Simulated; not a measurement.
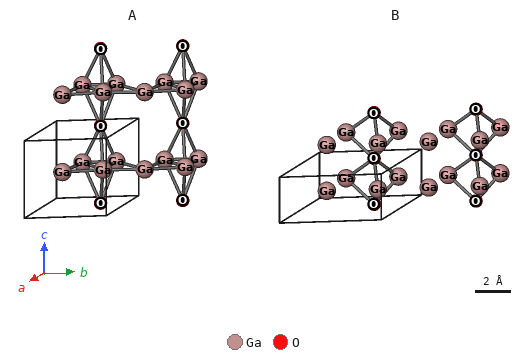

Two geometries of a crystal of Ga4O (a generated structure, set up in P-6m2) (coarse preliminary run), drawn at one scale. One is the start of a relaxation, the other its converged end. The picture is a ball-and-stick view of the cell of the calculation, repeated 1 × 2 × 2 with one cell outlined, seen slightly off an axis.

Computed with DFT PBE, scalar-relativistic, plane waves, PAW. Settings: plane-wave cutoff 420 eV; k-point mesh 6 × 6 × 4; occupations gaussian; smearing width 0.1 eV; no spin polarisation; cell and atoms relaxed; force threshold 0.04 eV/Å; at most 70 steps.

### Which one is relaxed?

Structure B is the relaxed one. The energy falls by 7.983 eV per cell of the calculation in 14 accepted moves (17 points after the start). Largest force component: 12 eV/Å at the start, 0.015 eV/Å at the end. Pressure: 29.09 GPa at the start and −0.09 GPa at the end. The line search rejected the trial step at point 9 of the run, counted from 0. The SCF was repeated twice at an unchanged geometry on a basis and grid sized afresh for the cell, which shifted the energy by 0.260 eV per cell of the calculation at most. The largest moves relative to the cell, 0.35 Å, are those of Ga atoms. O stays in place. Cell: a = b 4.842 → 6.005 Å (+24.0 %), c 4.684 → 2.779 Å (−40.7 %). Volume −8.8 %. Some distances before and after: Ga–Ga 1.992 → 3.076 Å, Ga–Ga 2.434 → 3.003 Å, Ga–O 2.609 → 2.255 Å. The space group stays P-6m2 (No. 187).

Limits of the set-up: without a dispersion correction the spacing of layers or molecules that only dispersion holds together is unreliable.

Cost: the PBE cell relaxation behind this (5 atoms in its input) took 4.7 min of wall time on one thread of Intel Xeon at 2.5 GHz (Skylake/Cascade Lake), with a peak memory of 0.39 GiB. Launch command: `dft run input.yaml --threads 1 --pin off --max-ram 2560MiB --backend cpu --events-out ev --progress --plain --runs-dir out`. The host was shared, so the time is rough. The program was a development build.
